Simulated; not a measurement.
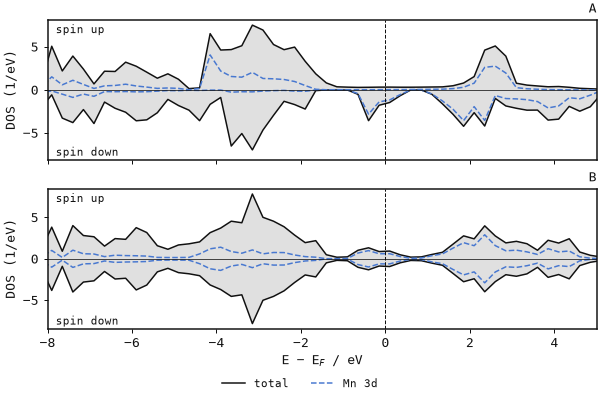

Spin-resolved densities of states of MnNiO$_{2}$, space group P6_3/mmc, 8 atoms in the cell, in two magnetic states on the same cell (spin down negative; each from its own Fermi level). Computed with an electronic-structure code: DFT with r2SCAN, PAW plane waves, Ueff = 2.36 eV on Mn d; Ueff = 6.63 eV on Ni d, spin-polarised, 9×9×2 k mesh, 500 eV cutoff.

> Which panel is which state: antiferromagnetic and ferrimagnetic?

A is ferrimagnetic (net moment 3.1 μB, local moments 6.4 μB in all, metal); B is antiferromagnetic (net moment 0.0 μB, local moments 6.3 μB in all, metal). Unequal spin channels mark a net moment; equal ones mean that moments cancel or are absent.

> Which of these states is lowest in energy?

The two lowest lie within 3 meV an atom, the ferrimagnetic one lower, which is too close to call at this level.

The structure was built from a prototype or by substitution, so it need not be a known phase. The atoms aren't at rest in this cell (largest force 1.7 eV/Å), so the relaxed material can differ.

Cost: of two timed runs behind this (inputs of 8 atoms), the shorter took 6.6 min of wall time and the longer 12 min, on one thread (processor not recorded). The program was a development build.
